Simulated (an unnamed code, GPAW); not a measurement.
# Ballistic transport through tolane-4,4'-dithiol between two Pt chains, from relaxation to T(E), part 3 of 4

Aim: the conductance of tolane-4,4'-dithiol between two Pt chains after relaxation, and whether geometry, basis or functional moves it most.

GPAW 26.7.0 and the unnamed code; unnamed-code plane waves; relaxation of the junction with the lead ends held; PAW set soft_1 (the session's first sound run).

So far. Step 2 (Relaxation): The relaxation lowered the energy of the cell by 2.78 eV.

## (4) GPAW, dzp

The script solves lead and junction separately, takes H and S in the orbital basis, and joins semi-infinite leads through their self-energies; the dzp basis is the working standard.

This step: GPAW LCAO, PAW setups; Landauer transmission from Green's functions with principal layers (ASE), zero bias (GPAW 26.7.0).

run.py reads:

```python
import json
import numpy as np
from ase import Atoms
from ase.transport.calculators import TransportCalculator
from gpaw import GPAW, FermiDirac
from gpaw.lcao.tools import get_lcao_hamiltonian
from scipy.linalg import eigh

# The junction with lead layers at both ends, along the third cell vector
device = Atoms(
    ['Pt', 'Pt', 'Pt', 'Pt', 'Pt', 'Pt', 'Pt', 'Pt', 'S', 'H', 'C', 'C', 'H', 'C', 'C', 'H', 'C', 'C', 'H', 'C', 'C', 'C', 'H', 'H', 'C', 'C', 'C', 'C', 'H', 'H', 'C', 'S', 'Pt', 'Pt', 'Pt', 'Pt', 'Pt', 'Pt', 'Pt', 'Pt'],
    positions=[
        [6.22402, 6.84648, 1.20000],
        [6.22402, 6.84648, 3.60000],
        [6.22402, 6.84648, 6.00000],
        [6.22402, 6.84648, 8.40000],
        [6.22402, 6.84648, 10.80000],
        [6.22402, 6.84648, 13.20000],
        [4.87918, 6.67097, 15.16188],
        [5.45178, 6.95808, 17.49041],
        [4.24799, 7.12183, 19.28596],
        [6.97540, 6.39587, 20.48698],
        [4.89720, 6.86322, 20.89752],
        [6.22637, 6.54546, 21.26446],
        [2.91243, 7.27685, 21.66932],
        [3.94318, 7.03997, 21.93494],
        [6.58106, 6.42583, 22.60004],
        [7.61020, 6.18240, 22.86282],
        [4.29950, 6.92897, 23.26547],
        [5.63352, 6.62132, 23.64467],
        [3.54971, 7.07792, 24.04175],
        [5.98223, 6.52124, 25.00927],
        [6.24095, 6.45516, 26.21182],
        [6.59593, 6.37463, 27.57626],
        [8.63015, 5.73445, 27.17663],
        [4.66387, 6.97838, 28.36081],
        [7.90788, 5.98229, 27.95370],
        [5.67886, 6.67982, 28.62191],
        [8.27620, 5.90898, 29.28356],
        [6.05014, 6.61469, 29.95700],
        [9.28912, 5.60386, 29.54786],
        [5.32769, 6.86065, 30.73518],
        [7.36322, 6.23442, 30.32202],
        [8.06497, 6.15492, 31.93056],
        [6.94258, 6.60205, 33.73035],
        [7.29262, 6.03655, 36.05231],
        [6.22402, 6.84648, 38.02456],
        [6.22402, 6.84648, 40.42456],
        [6.22402, 6.84648, 42.82456],
        [6.22402, 6.84648, 45.22456],
        [6.22402, 6.84648, 47.62456],
        [6.22402, 6.84648, 50.02456]],
    cell=[[12.44803, 0.0, 0.0], [0.0, 13.69296, 0.0], [0.0, 0.0, 51.22456]],
    pbc=True)

# One principal layer of the lead: the first 5 atoms of the device
lead = Atoms(
    ['Pt', 'Pt', 'Pt', 'Pt', 'Pt'],
    positions=[
        [6.22402, 6.84648, 1.20000],
        [6.22402, 6.84648, 3.60000],
        [6.22402, 6.84648, 6.00000],
        [6.22402, 6.84648, 8.40000],
        [6.22402, 6.84648, 10.80000]],
    cell=[[12.44803, 0.0, 0.0], [0.0, 13.69296, 0.0], [0.0, 0.0, 12.0]],
    pbc=True)

settings = dict(mode='lcao', basis='dzp', xc='PBE', h=0.2,
                occupations=FermiDirac(0.1), maxiter=250,
                mixer=dict(beta=0.1, nmaxold=8, weight=100.0),
                convergence=dict(density=0.0001))
energies = np.arange(-2, 2 + 1e-9, 0.025)
eta = 0.0001
n1, n2 = 1, 1
# k and -k transmit alike, so half of the mesh across the current serves
mesh = [(i, j) for i in range(n1) for j in range(n2) if (i, j) <= (-i % n1, -j % n2)]
weights = np.array([1 if (i, j) == (-i % n1, -j % n2) else 2 for i, j in mesh]) / (n1 * n2)

# [... helper functions left out ...]
fermi_lead = ground_state(lead, (1, 1, 10), 'lead.txt')
fermi_device = ground_state(device, (1, 1, 2), 'device.txt')
# [... loop over the mesh left out, but for ...]
        # Shift the lead onto the potential of the device's first layer
        shift = ((H[:, 0, 0] - H0[:, 0, 0]) / S0[0, 0]).real.mean()
# [...]
kT = 8.617333e-5 * 300
bias = [0.1, 0.2, 0.5, 1.0, 1.5, 2.0]
# [... integrals and printing left out ...]
```

On the command line:

```
OMP_NUM_THREADS=1 OPENBLAS_NUM_THREADS=1 python run.py
```

The program printed:

```text
basis functions: device 680, principal layer 135
Fermi level: lead -5.2437 eV, device -4.7876 eV; lead shifted by -0.0061 eV
largest coupling past the next layer 8.09e-06 eV, largest misfit of the first layer 0.103 eV
  E-E_F (eV)   T (one spin)  [channel counts left out]
    -2.000    7.6369e-01
    -1.975    7.6329e-01
    -1.950    7.6288e-01
    -1.925    7.6234e-01
    -1.900    7.6149e-01
    -1.875    7.6021e-01
    -1.850    7.5833e-01
    -1.825    7.5573e-01
    -1.800    7.5225e-01
    -1.775    7.4767e-01
    -1.750    7.4163e-01
    -1.725    7.3351e-01
    -1.700    7.2218e-01
    -1.675    7.0594e-01
    -1.650    6.8478e-01
    -1.625    6.8396e-01
[...]
1.825    1.1893e-05
     1.850    1.3237e-05
     1.875    1.4994e-05
     1.900    1.7332e-05
     1.925    2.0518e-05
     1.950    2.5002e-05
     1.975    3.1581e-05
     2.000    4.1793e-05
conductance at 300 K: 0.85481 G0 a cell; thermopower 2.963 uV/K
current from the zero-bias T(E) at 0.1 V: 6.4226 uA
current from the zero-bias T(E) at 0.2 V: 11.968 uA
current from the zero-bias T(E) at 0.5 V: 25.973 uA
current from the zero-bias T(E) at 1.0 V: 39.757 uA
current from the zero-bias T(E) at 1.5 V: 43.773 uA
current from the zero-bias T(E) at 2.0 V: 46.355 uA
```

Numbers from this step:

| Quantity | Value |
| --- | --- |
| conductance | 0.8548 G₀ |
| thermopower | 2.963 μV/K |
| largest coupling past the next principal layer | 8.09e-6 eV |
| largest misfit of the first principal layer | 0.1029 eV |
| shift that aligns the lead | -0.006067 eV |
| basis functions of the junction | 680 |
| basis functions of a principal layer | 135 |
| transmission at the Fermi level (one spin) | 0.9518 |

One spin. The transmission, zone mean by energy, zero at the Fermi level:

```csv
energy (eV),"transmission, zone mean"
-2.0000,0.764
-1.7500,0.742
-1.5750,0.794
-1.5000,0.598
-1.2500,0.526
-1.2000,0.889
-1.0000,0.0888
-0.7500,0.172
-0.5000,0.257
-0.3250,0.879
-0.2500,0.530
0.0000,0.952
0.2000,0.991
0.2500,0.488
0.5000,0.00480
0.7500,7.7e-4
1.0000,7.2e-5
1.2500,1.7e-5
1.5000,8.5e-6
1.7500,9.4e-6
2.0000,4.2e-5
```

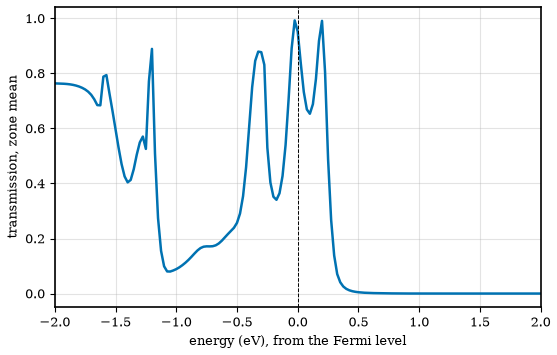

Transmission, zone mean against energy.

Not self-consistent under bias; the bias window is split evenly. Current through one cell, from the zero-bias transmission against bias:

```csv
bias (V),"current through one cell, from the zero-bias transmission (μA)"
0.100,6.42
0.200,12.0
0.500,26.0
1.000,39.8
1.500,43.8
2.000,46.4
```

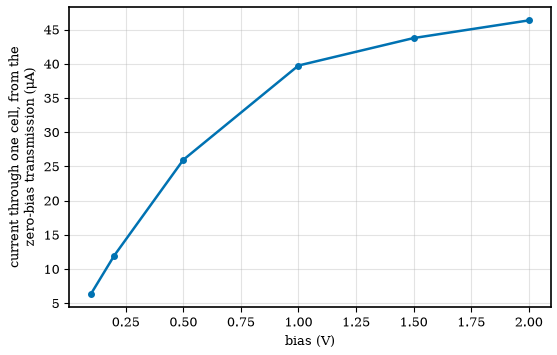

Current through one cell, from the zero-bias transmission against bias.

The transmission of the three most open eigenchannels by energy, zero at the Fermi level:

```csv
energy (eV),channel 1,channel 2,channel 3
-2.000,0.764,6.4e-5,2.5e-11
-1.800,0.752,1.0e-4,8.1e-10
-1.600,0.787,8.4e-4,1.7e-8
-1.400,0.404,6.2e-5,1.6e-8
-1.200,0.889,6.9e-6,4.7e-8
-1.000,0.0888,6.3e-6,3.8e-8
-0.800,0.165,1.1e-5,2.4e-8
-0.600,0.204,9.7e-6,1.5e-8
-0.400,0.604,8.2e-6,9.7e-9
-0.200,0.352,2.4e-6,3.0e-9
0.000,0.952,2.8e-6,1.9e-10
0.200,0.991,1.8e-6,4.8e-11
0.400,0.0170,1.2e-6,6.0e-12
0.600,0.00201,8.1e-7,1.4e-12
0.800,4.4e-4,0,0
1.000,7.2e-5,0,0
```

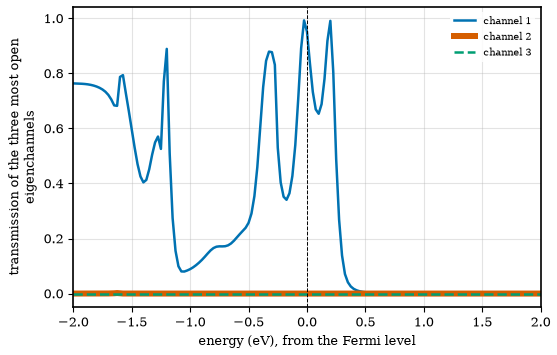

Transmission of the three most open eigenchannels against energy.

Couplings past the next layer reach 8.1e-6 eV, small enough to drop; the matrix elements of the cell's first layer differ from the bulk lead's by up to 0.10 eV. That layer keeps its own values in the calculation, and only beyond it is the lead taken as perfect. The Fermi levels of lead and junction count from different zeros of potential, one for each periodic cell; with both set to zero, the small remaining shift is what aligns them. Without spin-orbit coupling, which is large for these atoms, channel counts and T are those of the scalar-relativistic bands. By hand: G = 0.8548 × 77.48 μS = 66.2 μS, a resistance of 15.1 kΩ; at 0.1 V a linear junction would pass 6.62 μA, and the integral over the bias window gives 6.42 μA. Mott's formula, S = -(π²/3)(k_B²T/e) d ln T/dE, has the prefactor 7.33 μV/K·eV at 300 K; T = 0.9926 at -0.025 eV and 0.8374 at 0.025 eV give a slope of -3.40 per eV and S = 24.9 μV/K, beside 2.96 μV/K from the thermal integral, which interpolates the same grid.

## (5) GPAW, szp: basis = "szp(dzp)"

One radial function a shell plus polarisation makes the matrices smaller; the question is what that costs.

run.py: that of step 4 with these lines changed.

```diff
@@ -67,3 +67,3 @@
 
-settings = dict(mode='lcao', basis='dzp', xc='PBE', h=0.2,
+settings = dict(mode='lcao', basis='szp(dzp)', xc='PBE', h=0.2,
                 occupations=FermiDirac(0.1), maxiter=250,
```

The program printed:

```text
basis functions: device 416, principal layer 75
Fermi level: lead -5.3727 eV, device -5.2664 eV; lead shifted by -0.0021 eV
largest coupling past the next layer 8.13e-06 eV, largest misfit of the first layer 0.122 eV
  E-E_F (eV)   T (one spin)  [channel counts left out]
    -2.000    7.2963e-01
    -1.975    7.4403e-01
    -1.950    7.5872e-01
    -1.925    7.7351e-01
    -1.900    7.8821e-01
    -1.875    8.0265e-01
    -1.850    8.1670e-01
    -1.825    8.3024e-01
    -1.800    8.4317e-01
    -1.775    8.5543e-01
    -1.750    8.6698e-01
    -1.725    8.7777e-01
    -1.700    8.8774e-01
    -1.675    8.9681e-01
    -1.650    9.0484e-01
    -1.625    9.1176e-01
[...]
1.825    7.6204e-01
     1.850    2.5236e-03
     1.875    6.1849e-04
     1.900    2.6643e-04
     1.925    1.4515e-04
     1.950    9.0082e-05
     1.975    6.0769e-05
     2.000    4.3455e-05
conductance at 300 K: 0.83788 G0 a cell; thermopower 6.219 uV/K
current from the zero-bias T(E) at 0.1 V: 6.4211 uA
current from the zero-bias T(E) at 0.2 V: 12.417 uA
current from the zero-bias T(E) at 0.5 V: 24.799 uA
current from the zero-bias T(E) at 1.0 V: 36.335 uA
current from the zero-bias T(E) at 1.5 V: 39.076 uA
current from the zero-bias T(E) at 2.0 V: 40.107 uA
```

Numbers from this step:

```yaml
conductance: 0.8379 G₀
thermopower: 6.219 μV/K
largest_coupling_past_the_next_principal_layer: 8.13e-6 eV
largest_misfit_of_the_first_principal_layer: 0.1218 eV
shift_that_aligns_the_lead: -0.002106 eV
basis_functions_of_the_junction: 416
basis_functions_of_a_principal_layer: 75
transmission_at_the_fermi_level_one_spin: 0.8532
```

One spin. Table of transmission, zone mean by energy, zero at the Fermi level:

```csv
energy (eV),"transmission, zone mean"
-2.000,0.730
-1.800,0.843
-1.600,0.918
-1.400,0.939
-1.350,0.994
-1.200,0.101
-1.000,0.0252
-0.800,0.0731
-0.600,0.143
-0.400,0.584
-0.300,0.868
-0.200,0.314
-0.050,0.985
0.000,0.853
0.150,0.986
0.200,0.447
0.400,0.00729
0.600,0.00126
0.800,3.9e-4
1.000,1.0e-4
1.200,4.5e-5
1.400,3.4e-5
1.600,5.8e-5
1.800,0.00298
1.825,0.762
2.000,4.3e-5
```

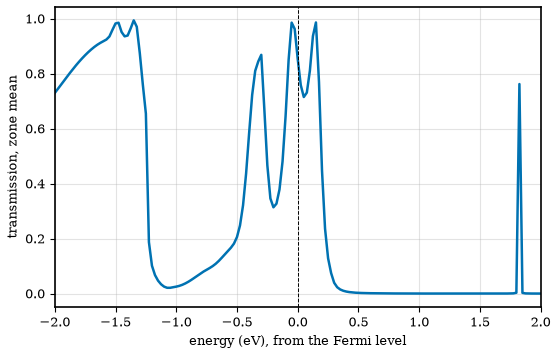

Transmission, zone mean against energy.

Not self-consistent under bias; the bias window is split evenly. The current through one cell, from the zero-bias transmission by bias:

```csv
bias (V),"current through one cell, from the zero-bias transmission (μA)"
0.100,6.42
0.200,12.4
0.500,24.8
1.000,36.3
1.500,39.1
2.000,40.1
```

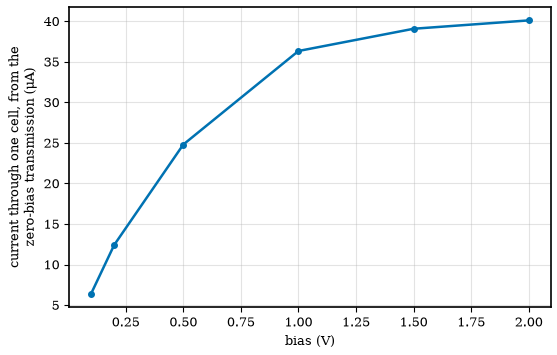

Current through one cell, from the zero-bias transmission against bias.

Table of transmission of the three most open eigenchannels by energy, zero at the Fermi level:

```csv
energy (eV),channel 1,channel 2,channel 3
-2.0000,0.730,1.1e-5,7.9e-10
-1.7500,0.867,2.5e-5,4.2e-9
-1.5000,0.982,4.2e-4,4.4e-8
-1.2500,0.654,3.1e-6,4.3e-9
-1.0000,0.0252,3.0e-6,2.1e-7
-0.7500,0.0865,6.6e-6,3.6e-8
-0.5000,0.206,1.0e-5,1.8e-8
-0.2500,0.466,1.0e-5,3.3e-8
0.0000,0.853,2.2e-6,1.6e-10
0.2500,0.128,1.2e-6,1.0e-11
0.5000,0.00256,6.5e-7,1.3e-12
0.7500,5.8e-4,0,0
1.0000,1.0e-4,0,0
1.2500,4.0e-5,0,0
1.5000,3.9e-5,0,0
1.7500,3.6e-4,0,0
2.0000,4.3e-5,0,0
```

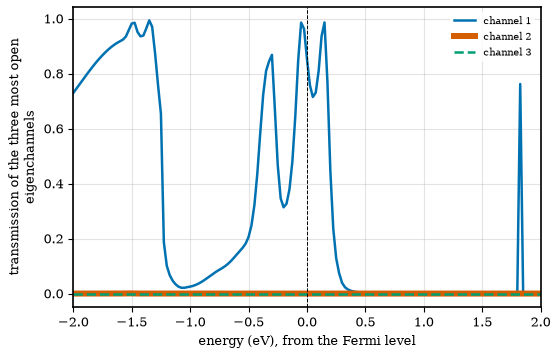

Transmission of the three most open eigenchannels against energy.

The conductance, 0.838 G₀, lies 2.0 % below that of the dzp run.

## (6) GPAW, sz: basis = "sz(dzp)"

One function for each valence shell of the setup, as for a first survey of a large system.

run.py: that of step 5 with these lines changed.

```diff
@@ -67,3 +67,3 @@
 
-settings = dict(mode='lcao', basis='szp(dzp)', xc='PBE', h=0.2,
+settings = dict(mode='lcao', basis='sz(dzp)', xc='PBE', h=0.2,
                 occupations=FermiDirac(0.1), maxiter=250,
```

The program printed:

```text
basis functions: device 264, principal layer 60
Fermi level: lead -5.4004 eV, device -5.3937 eV; lead shifted by 0.0008 eV
largest coupling past the next layer 8.11e-06 eV, largest misfit of the first layer 0.055 eV
  E-E_F (eV)   T (one spin)  channels
    -2.000    8.7008e-01    3.0000
    -1.975    8.8535e-01    3.0000
    -1.950    9.0001e-01    3.0000
[...]
1.975    2.7442e-05    1.0000
     2.000    2.0402e-05    1.0000
conductance at 300 K: 0.88018 G0 a cell; thermopower -1.445 uV/K
current from the zero-bias T(E) at 0.1 V: 6.7324 uA
current from the zero-bias T(E) at 0.2 V: 12.856 uA
current from the zero-bias T(E) at 0.5 V: 23.154 uA
current from the zero-bias T(E) at 1.0 V: 31.35 uA
current from the zero-bias T(E) at 1.5 V: 32.566 uA
current from the zero-bias T(E) at 2.0 V: 32.98 uA
```

This step gave:

* conductance: 0.8802 G₀
* largest coupling past the next principal layer: 8.11e-6 eV
* largest misfit of the first principal layer: 0.05469 eV
* shift that aligns the lead: 7.82e-4 eV
* basis functions of the junction: 264
* basis functions of a principal layer: 60
* transmission at the Fermi level (one spin): 0.8964
* open channels of the lead at the Fermi level (one spin): 4

One spin. Transmission, zone mean against energy, zero at the Fermi level:

```csv
energy (eV),"transmission, zone mean"
-2.000,0.870
-1.800,0.966
-1.600,0.997
-1.400,0.964
-1.200,0.0753
-1.000,0.0120
-0.800,0.0275
-0.600,0.0616
-0.400,0.314
-0.300,0.748
-0.200,0.297
-0.025,0.981
0.000,0.896
0.100,0.983
0.200,0.173
0.400,0.00388
0.600,7.9e-4
0.800,3.0e-4
1.000,9.3e-5
1.200,4.4e-5
1.400,3.5e-5
1.600,6.8e-5
1.800,0.0111
2.000,2.0e-5
```

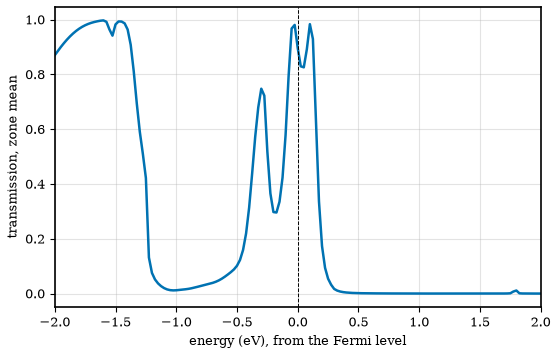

Transmission, zone mean, plotted against energy.

The conductance, 0.880 G₀, lies 3.0 % above that of the dzp run.

## (7) RPBE in the dzp basis: xc = "RPBE"

Back in the dzp basis, the functional changes from PBE to RPBE, to set the spread between functionals beside that between bases.

run.py: that of step 6 with these lines changed.

```diff
@@ -67,3 +67,3 @@
 
-settings = dict(mode='lcao', basis='sz(dzp)', xc='PBE', h=0.2,
+settings = dict(mode='lcao', basis='dzp', xc='RPBE', h=0.2,
                 occupations=FermiDirac(0.1), maxiter=250,
```

The program printed:

```text
basis functions: device 680, principal layer 135
Fermi level: lead -5.1378 eV, device -4.6897 eV; lead shifted by -0.0062 eV
largest coupling past the next layer 8.00e-06 eV, largest misfit of the first layer 0.102 eV
  E-E_F (eV)   T (one spin)  [channel counts left out]
    -2.000    7.6278e-01
    -1.975    7.6181e-01
    -1.950    7.6088e-01
[...]
1.975    3.0404e-05
     2.000    3.9402e-05
conductance at 300 K: 0.85824 G0 a cell; thermopower 3.286 uV/K
current from the zero-bias T(E) at 0.1 V: 6.46 uA
current from the zero-bias T(E) at 0.2 V: 12.079 uA
current from the zero-bias T(E) at 0.5 V: 26.009 uA
current from the zero-bias T(E) at 1.0 V: 39.887 uA
current from the zero-bias T(E) at 1.5 V: 44.093 uA
current from the zero-bias T(E) at 2.0 V: 46.811 uA
```

This step gave:

```
conductance                                    : 0.8582 G₀
thermopower                                    : 3.286 μV/K
largest coupling past the next principal layer : 8.00e-6 eV
largest misfit of the first principal layer    : 0.1023 eV
shift that aligns the lead                     : -0.006245 eV
basis functions of the junction                : 680
basis functions of a principal layer           : 135
transmission at the Fermi level (one spin)     : 0.9480
```

The conductance, 0.858 G₀, lies 0.4 % above that of the dzp run.

(Part 3 of 4 ends here.)

[Logs are printed without paths, hosts, clocks, repeated set-up lines and the standing remarks that a program may print on its own settings, such as how far it seeks lower states.]

[Hosts, paths, dates, database ids (printed as entryN), source tags and the programs' standing remarks are cut or masked in the printed files.]
